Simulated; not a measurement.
Geometry relaxation, with input and output: CH10OSi2 (part 2 of 2)

Continued. System: CH10OSi2. Method: RKS PBE0-D4/def2-SVP. The input holds or restrains some coordinates.

Geometry of the input (Å):
```
Si -0.4896  -0.6814  0.4550
H  1.1337  -0.4772  1.5731
H  -1.3399  -0.8618  -0.7643
H  -0.5616  -2.0395  0.9782
Si -1.3974  1.1653  1.4536
H  1.6120  -0.3738  0.4002
O  0.9824  -0.4699  -0.5102
C  1.2141  -0.3051  -1.8979
H  -1.5704  2.3004  0.5336
H  -2.7329  0.8324  1.9511
H  -0.6530  1.7120  2.5890
H  0.3000  -0.5616  -2.4285
H  2.0181  -0.9702  -2.2172
H  1.4845  0.7304  -2.1156
```

## Trajectory as extended XYZ, continued
```
14
Properties=species:S:1:pos:R:3:forces:R:3 step=7 energy=-18982.26943 accepted=F
Si   -0.4246   -0.7040    0.4701   -0.4809   0.0076   0.8350
H     1.1806   -0.2099    1.5218   -0.1089  -0.1671  -0.8198
H    -1.3049   -0.9525   -0.7457    0.0074  -0.0128   0.0333
H    -0.5567   -1.9662    1.2594    0.0464   0.0401  -0.0288
Si   -1.4157    1.1468    1.4999   -0.1612   0.3277   0.1710
H     1.5934   -0.2992    0.3232   -0.3124   0.0483   0.5584
O     1.0072   -0.6028   -0.5705    0.8634   0.0696  -0.6011
C     1.1831   -0.3320   -1.9597   -0.0156  -0.0255  -0.1234
H    -1.1589    2.3907    0.6554   -0.0583  -0.3422   0.2417
H    -2.9269    0.9694    1.6050    0.4132   0.0839  -0.0428
H    -0.8393    1.3803    2.8843   -0.1910  -0.0511  -0.3706
H     0.2814   -0.6803   -2.4870    0.1125   0.0711   0.0361
H     2.0598   -0.8896   -2.3266   -0.0928   0.0661   0.0729
H     1.3216    0.7493   -2.1293   -0.0220  -0.1157   0.0381
14
Properties=species:S:1:pos:R:3:forces:R:3 step=8 energy=-18982.27883
Si   -0.4305   -0.6936    0.4718   -0.5012  -0.0092   0.8335
H     1.1869   -0.2706    1.5357   -0.1289  -0.1099  -0.9011
H    -1.3269   -0.9140   -0.7366    0.0197  -0.0212  -0.0107
H    -0.5625   -1.9689    1.2353    0.0144  -0.0026  -0.0136
Si   -1.4305    1.1526    1.5102    0.0432   0.0104   0.0018
H     1.5859   -0.3233    0.3302   -0.2354   0.0498   0.5986
O     0.9947   -0.5758   -0.5760    0.7843   0.0857  -0.5394
C     1.2019   -0.3265   -1.9645    0.0112  -0.0267   0.0217
H    -1.2630    2.3469    0.6141    0.0164  -0.0123   0.0523
H    -2.9059    0.9404    1.6968    0.0484   0.0056  -0.0265
H    -0.7985    1.4476    2.8334   -0.0522   0.0200  -0.0262
H     0.2994   -0.6354   -2.5061   -0.0079  -0.0120  -0.0081
H     2.0603   -0.9218   -2.3038   -0.0148   0.0071  -0.0129
H     1.3888    0.7424   -2.1404    0.0027   0.0152   0.0308
14
Properties=species:S:1:pos:R:3:forces:R:3 step=9 energy=-18982.28667
Si   -0.4252   -0.7102    0.4801   -0.4741  -0.0108   0.8070
H     1.1899   -0.2442    1.5295   -0.1224  -0.1131  -0.8900
H    -1.3193   -0.9635   -0.7253    0.0027   0.0113   0.0291
H    -0.5321   -1.9796    1.2576    0.0070   0.0178   0.0012
Si   -1.4139    1.1489    1.5058   -0.0726   0.0854   0.0034
H     1.5792   -0.3042    0.3212   -0.2196   0.0258   0.5962
O     0.9932   -0.5942   -0.5771    0.8164   0.1120  -0.5765
C     1.1837   -0.3242   -1.9658    0.0155  -0.0039   0.0910
H    -1.1719    2.3626    0.6475    0.0135  -0.0853   0.0543
H    -2.9058    0.9721    1.6059    0.0956   0.0237  -0.0177
H    -0.8607    1.4261    2.8707   -0.0296  -0.0483  -0.0810
H     0.2805   -0.6357   -2.5029   -0.0305  -0.0321  -0.0209
H     2.0471   -0.9031   -2.3184   -0.0076  -0.0049  -0.0258
H     1.3553    0.7492   -2.1286    0.0057   0.0226   0.0298
14
Properties=species:S:1:pos:R:3:forces:R:3 step=10 energy=-18982.29225
Si   -0.4132   -0.7375    0.4974   -0.5992   0.1065   0.7348
H     1.1872   -0.1693    1.5185   -0.1109  -0.2167  -0.8541
H    -1.3229   -1.0150   -0.6946    0.0635  -0.0372   0.0488
H    -0.4867   -1.9944    1.2991    0.0312   0.0343  -0.0096
Si   -1.4067    1.1372    1.4875   -0.0825   0.1552   0.0295
H     1.5738   -0.2816    0.3131   -0.2268   0.0883   0.5653
O     0.9940   -0.6154   -0.5740    0.8312   0.0922  -0.6429
C     1.1575   -0.3171   -1.9633    0.0433  -0.0003   0.1807
H    -1.0282    2.3586    0.6746   -0.0495  -0.2072   0.1410
H    -2.9178    1.0421    1.4816    0.2429   0.0395  -0.0035
H    -0.9229    1.3376    2.8972   -0.0805  -0.0174  -0.1621
H     0.2519   -0.6319   -2.4920   -0.0619  -0.0535  -0.0284
H     2.0252   -0.8755   -2.3376   -0.0109  -0.0010  -0.0322
H     1.3089    0.7621   -2.1076    0.0101   0.0173   0.0327
14
Properties=species:S:1:pos:R:3:forces:R:3 step=11 energy=-18982.29096 accepted=F
Si   -0.4145   -0.7421    0.4986   -0.5202  -0.2048   0.8110
H     1.1935   -0.1994    1.5218   -0.1531   0.0069  -0.8577
H    -1.3083   -1.0979   -0.6870    0.0565   0.0567   0.0914
H    -0.4410   -1.9768    1.3388   -0.0456   0.0187  -0.0422
Si   -1.4076    1.1338    1.4810   -0.0651   0.2792  -0.0417
H     1.5608   -0.2368    0.3058   -0.2072  -0.0856   0.6020
O     0.9914   -0.6079   -0.5731    0.8301   0.2022  -0.7132
C     1.1386   -0.3081   -1.9646    0.0174   0.0245   0.1642
H    -0.9235    2.3454    0.7011   -0.1175  -0.2366   0.1990
H    -2.9240    1.1197    1.4018    0.3301   0.0006   0.0077
H    -0.9815    1.2872    2.9173   -0.0765  -0.0245  -0.2113
H     0.2339   -0.6410   -2.4863   -0.0276  -0.0313  -0.0119
H     2.0132   -0.8509   -2.3480   -0.0255   0.0133  -0.0063
H     1.2690    0.7750   -2.1071    0.0042  -0.0193   0.0090
14
Properties=species:S:1:pos:R:3:forces:R:3 step=12 energy=-18982.30120
Si   -0.4148   -0.7466    0.4987   -0.5449   0.0644   0.7751
H     1.1826   -0.1675    1.5185   -0.1000  -0.1775  -0.8422
H    -1.3160   -1.0552   -0.6882    0.0315  -0.0215   0.0198
H    -0.4703   -1.9932    1.3164    0.0156   0.0191  -0.0057
Si   -1.4009    1.1354    1.4781   -0.0377   0.0799   0.0172
H     1.5688   -0.2679    0.3119   -0.2400   0.0599   0.5793
O     0.9921   -0.6149   -0.5721    0.8377   0.0879  -0.6247
C     1.1465   -0.3100   -1.9592    0.0102  -0.0001   0.1019
H    -0.9792    2.3481    0.6879   -0.0208  -0.1046   0.0692
H    -2.9063    1.0775    1.4403    0.1227   0.0200  -0.0049
H    -0.9470    1.3144    2.8953   -0.0419  -0.0132  -0.0834
H     0.2409   -0.6339   -2.4856   -0.0226  -0.0224  -0.0084
H     2.0169   -0.8580   -2.3435   -0.0120   0.0047  -0.0106
H     1.2867    0.7717   -2.0984    0.0023   0.0034   0.0175
14
Properties=species:S:1:pos:R:3:forces:R:3 step=13 energy=-18982.30879
Si   -0.4126   -0.7668    0.5042   -0.5443   0.0407   0.7876
H     1.1741   -0.1448    1.5155   -0.0852  -0.1707  -0.8258
H    -1.3044   -1.1168   -0.6760    0.0058  -0.0141   0.0102
H    -0.4446   -1.9959    1.3476    0.0104   0.0061  -0.0012
Si   -1.3879    1.1306    1.4583   -0.0032   0.0173   0.0043
H     1.5583   -0.2539    0.3090   -0.2357   0.0475   0.5902
O     0.9926   -0.6335   -0.5687    0.8541   0.0772  -0.5898
C     1.1242   -0.2977   -1.9487   -0.0073   0.0134   0.0204
H    -0.8863    2.3269    0.7023    0.0009  -0.0167   0.0154
H    -2.8863    1.1358    1.3618    0.0296   0.0077  -0.0089
H    -0.9869    1.2752    2.8911   -0.0120  -0.0078  -0.0173
H     0.2201   -0.6324   -2.4729   -0.0004  -0.0050   0.0031
H     2.0018   -0.8166   -2.3570   -0.0121   0.0065   0.0082
H     1.2379    0.7900   -2.0662   -0.0007  -0.0020   0.0036
14
Properties=species:S:1:pos:R:3:forces:R:3 step=14 energy=-18982.31372
Si   -0.4098   -0.7995    0.5132   -0.5694   0.0127   0.7556
H     1.1572   -0.1087    1.5103   -0.0443  -0.1796  -0.7978
H    -1.2946   -1.2126   -0.6537    0.0206   0.0090   0.0365
H    -0.4020   -2.0031    1.3944   -0.0039   0.0272  -0.0085
Si   -1.3633    1.1271    1.4253   -0.0465   0.0594  -0.0052
H     1.5412   -0.2386    0.3058   -0.2322   0.0478   0.6148
O     0.9922   -0.6610   -0.5629    0.8705   0.0825  -0.6362
C     1.0909   -0.2783   -1.9337    0.0133   0.0246  -0.0352
H    -0.7528    2.3125    0.7263   -0.0334  -0.0826   0.0465
H    -2.8546    1.2142    1.2387    0.0923   0.0080   0.0154
H    -1.0407    1.2134    2.8846   -0.0226   0.0054  -0.0561
H     0.1896   -0.6270   -2.4553    0.0196   0.0097   0.0144
H     1.9789   -0.7560   -2.3739   -0.0584   0.0349   0.0492
H     1.1679    0.8174   -2.0191   -0.0055  -0.0591   0.0067
14
Properties=species:S:1:pos:R:3:forces:R:3 step=15 energy=-18982.31348 accepted=F
Si   -0.4004   -0.8122    0.5195   -0.6114  -0.0603   0.8210
H     1.1658   -0.1056    1.5067   -0.0766  -0.1584  -0.7933
H    -1.2862   -1.2577   -0.6333    0.0232   0.0127   0.0148
H    -0.3778   -1.9963    1.4259   -0.0088   0.0038  -0.0263
Si   -1.3651    1.1184    1.4081    0.0392   0.1101  -0.0199
H     1.5421   -0.2416    0.3005   -0.2265   0.0423   0.6166
O     0.9969   -0.6787   -0.5634    0.8693   0.1045  -0.6500
C     1.0724   -0.2647   -1.9263    0.0345   0.0297  -0.0796
H    -0.6810    2.2749    0.7333   -0.0509  -0.0214   0.0410
H    -2.8433    1.2744    1.1767    0.0804  -0.0438  -0.0027
H    -1.0879    1.1907    2.8758   -0.0095   0.0040  -0.0254
H     0.1708   -0.6181   -2.4453    0.0311   0.0181   0.0222
H     1.9633   -0.7181   -2.3886   -0.0864   0.0486   0.0733
H     1.1304    0.8347   -1.9896   -0.0078  -0.0900   0.0083
14
Properties=species:S:1:pos:R:3:forces:R:3 step=16 energy=-18982.31538
Si   -0.4070   -0.8080    0.5144   -0.5584   0.0035   0.8019
H     1.1583   -0.1105    1.5094   -0.0405  -0.1702  -0.8031
H    -1.2892   -1.2385   -0.6454   -0.0013   0.0156   0.0130
H    -0.3929   -2.0009    1.4081   -0.0059   0.0035  -0.0037
Si   -1.3562    1.1245    1.4174   -0.0277   0.0230  -0.0190
H     1.5386   -0.2422    0.3040   -0.2164   0.0503   0.6305
O     0.9936   -0.6714   -0.5638    0.8546   0.0820  -0.6218
C     1.0805   -0.2705   -1.9296    0.0135   0.0229  -0.0429
H    -0.7200    2.2977    0.7320    0.0013  -0.0086   0.0024
H    -2.8379    1.2348    1.2056    0.0094   0.0011   0.0001
H    -1.0654    1.2142    2.8802    0.0075  -0.0146  -0.0086
H     0.1810   -0.6233   -2.4512    0.0163   0.0096   0.0100
H     1.9715   -0.7325   -2.3789   -0.0459   0.0275   0.0373
H     1.1450    0.8266   -2.0021   -0.0063  -0.0454   0.0038
14
Properties=species:S:1:pos:R:3:forces:R:3 step=17 energy=-18982.31554
Si   -0.3978   -0.8271    0.5267   -0.5914   0.0568   0.7619
H     1.1631   -0.1019    1.5088   -0.0441  -0.2027  -0.7825
H    -1.2841   -1.2715   -0.6226   -0.0008  -0.0231  -0.0168
H    -0.3736   -2.0104    1.4322   -0.0041   0.0112   0.0031
Si   -1.3488    1.1232    1.3875    0.0260  -0.0178   0.0482
H     1.5412   -0.2516    0.3048   -0.2256   0.0832   0.6190
O     0.9961   -0.6872   -0.5598    0.8612   0.0581  -0.6297
C     1.0597   -0.2556   -1.9175    0.0205   0.0153  -0.0595
H    -0.6622    2.2823    0.7329    0.0139   0.0210  -0.0214
H    -2.8193    1.2770    1.1414   -0.0197  -0.0182  -0.0173
H    -1.0928    1.1853    2.8567   -0.0001   0.0215   0.0292
H     0.1599   -0.6136   -2.4363    0.0291   0.0204   0.0184
H     1.9530   -0.6931   -2.3871   -0.0551   0.0328   0.0439
H     1.1055    0.8442   -1.9675   -0.0096  -0.0584   0.0035
14
Properties=species:S:1:pos:R:3:forces:R:3 step=18 energy=-18982.31648
Si   -0.4002   -0.8254    0.5233   -0.5860   0.0334   0.7989
H     1.1608   -0.1056    1.5094   -0.0341  -0.1910  -0.7932
H    -1.2845   -1.2734   -0.6267   -0.0029  -0.0018  -0.0062
H    -0.3787   -2.0060    1.4323   -0.0017   0.0014  -0.0027
Si   -1.3450    1.1238    1.3940    0.0045  -0.0171  -0.0084
H     1.5380   -0.2513    0.3045   -0.2109   0.0745   0.6353
O     0.9959   -0.6890   -0.5609    0.8492   0.0665  -0.6345
C     1.0603   -0.2554   -1.9181    0.0181   0.0182  -0.0424
H    -0.6613    2.2801    0.7288   -0.0014   0.0141  -0.0038
H    -2.8166    1.2651    1.1410   -0.0044   0.0028   0.0028
H    -1.0899    1.1969    2.8637    0.0011   0.0066   0.0054
H     0.1624   -0.6141   -2.4386    0.0192   0.0118   0.0115
H     1.9554   -0.6899   -2.3860   -0.0437   0.0255   0.0339
H     1.1034    0.8442   -1.9666   -0.0069  -0.0449   0.0033
14
Properties=species:S:1:pos:R:3:forces:R:3 step=19 energy=-18982.31727
Si   -0.4003   -0.8333    0.5232   -0.6043   0.0370   0.7993
H     1.1610   -0.1199    1.5133   -0.0345  -0.1850  -0.8001
H    -1.2852   -1.2792   -0.6276    0.0012  -0.0019  -0.0019
H    -0.3875   -2.0113    1.4351    0.0013  -0.0034   0.0003
Si   -1.3378    1.1237    1.3831   -0.0052   0.0019  -0.0021
H     1.5367   -0.2650    0.3080   -0.2004   0.0678   0.6415
O     0.9979   -0.7035   -0.5591    0.8447   0.0743  -0.6377
C     1.0561   -0.2468   -1.9094    0.0002  -0.0026  -0.0061
H    -0.6643    2.2750    0.6976    0.0012   0.0027  -0.0005
H    -2.8124    1.2624    1.1443    0.0006  -0.0022  -0.0004
H    -1.0682    1.2163    2.8493    0.0014   0.0035   0.0022
H     0.1650   -0.6113   -2.4359   -0.0008  -0.0006  -0.0033
H     1.9576   -0.6595   -2.3808   -0.0029   0.0056   0.0037
H     1.0813    0.8525   -1.9411   -0.0025   0.0029   0.0050
14
Properties=species:S:1:pos:R:3:forces:R:3 step=20 energy=-18982.31782
Si   -0.3988   -0.8486    0.5260   -0.6328   0.0436   0.8072
H     1.1625   -0.1347    1.5158   -0.0270  -0.2026  -0.7966
H    -1.2840   -1.3007   -0.6225   -0.0023   0.0029   0.0010
H    -0.3947   -2.0190    1.4471    0.0085  -0.0059   0.0033
Si   -1.3252    1.1240    1.3623    0.0006   0.0112  -0.0028
H     1.5382   -0.2963    0.3125   -0.1975   0.0972   0.6407
O     1.0002   -0.7317   -0.5567    0.8519   0.0805  -0.6894
C     1.0437   -0.2293   -1.8932    0.0087  -0.0115   0.0456
H    -0.6502    2.2609    0.6525   -0.0045  -0.0054   0.0053
H    -2.8004    1.2645    1.1277    0.0023  -0.0011  -0.0008
H    -1.0474    1.2435    2.8253   -0.0009  -0.0012  -0.0062
H     0.1616   -0.6001   -2.4292   -0.0144  -0.0088  -0.0141
H     1.9548   -0.6035   -2.3769    0.0063   0.0014  -0.0037
H     1.0399    0.8710   -1.8904    0.0012  -0.0002   0.0104
14
Properties=species:S:1:pos:R:3:forces:R:3 step=21 energy=-18982.31774 accepted=F
Si   -0.3977   -0.8537    0.5284   -0.6188   0.0166   0.8235
H     1.1695   -0.1553    1.5199   -0.0398  -0.1610  -0.8031
H    -1.2848   -1.3087   -0.6174   -0.0018   0.0016  -0.0006
H    -0.3916   -2.0206    1.4542   -0.0108  -0.0054  -0.0015
Si   -1.3208    1.1265    1.3511    0.0123   0.0030   0.0061
H     1.5383   -0.3041    0.3129   -0.1898   0.0614   0.6558
O     1.0008   -0.7420   -0.5554    0.8552   0.1088  -0.7294
C     1.0367   -0.2222   -1.8863    0.0130  -0.0042   0.0456
H    -0.6415    2.2577    0.6366   -0.0051  -0.0036   0.0044
H    -2.7951    1.2682    1.1131    0.0036  -0.0018  -0.0016
H    -1.0439    1.2517    2.8137   -0.0043   0.0048  -0.0033
H     0.1593   -0.5988   -2.4268   -0.0017  -0.0013  -0.0081
H     1.9534   -0.5774   -2.3750   -0.0132   0.0073   0.0094
H     1.0176    0.8787   -1.8688    0.0011  -0.0260   0.0027
14
Properties=species:S:1:pos:R:3:forces:R:3 step=22 energy=-18982.31797
Si   -0.3984   -0.8510    0.5274   -0.6256   0.0406   0.8120
H     1.1659   -0.1426    1.5164   -0.0296  -0.1905  -0.7957
H    -1.2861   -1.3017   -0.6198    0.0002  -0.0007   0.0004
H    -0.3932   -2.0212    1.4491    0.0007  -0.0012   0.0005
Si   -1.3226    1.1254    1.3577   -0.0004   0.0041   0.0025
H     1.5389   -0.3012    0.3119   -0.1984   0.0852   0.6470
O     1.0000   -0.7369   -0.5565    0.8530   0.0772  -0.6939
C     1.0406   -0.2267   -1.8899    0.0045  -0.0060   0.0331
H    -0.6478    2.2611    0.6462   -0.0011  -0.0053   0.0015
H    -2.7974    1.2642    1.1210    0.0011   0.0004   0.0001
H    -1.0459    1.2489    2.8205   -0.0016  -0.0001  -0.0030
H     0.1615   -0.6008   -2.4295   -0.0010  -0.0016  -0.0049
H     1.9552   -0.5910   -2.3751   -0.0009   0.0022   0.0001
H     1.0292    0.8736   -1.8794   -0.0007  -0.0043   0.0001
```

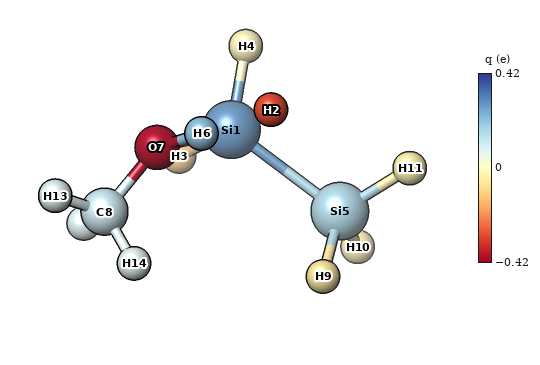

Figure 1. Mulliken charges, as the colour of each atom (ball-and-stick view, seen at a tilt; atoms are numbered from 1 in the order of the input). By element: Si +0.17 to +0.30, H −0.30 to +0.21, O −0.40 and C +0.11 e.

## Results in brief

| quantity | value |
| --- | --- |
| outcome | converged under the restraints of the input |
| total energy | −18982.3180 eV |
| mean-field energy | −18982.0619 eV |
| dispersion energy | −0.2561 eV |
| SCF solution under orbital rotations | stable |
| largest force (length of the vector) at the end, held atoms and coordinates included | 1.102 eV/Å |
| dipole moment | 3.53 D |
| hardware | 8 threads of Arm Neoverse V1, 23 GiB of memory available, shared host |
| wall time | 23 s (CPU time 2.3 min) |
| peak memory | 0.27 GiB |
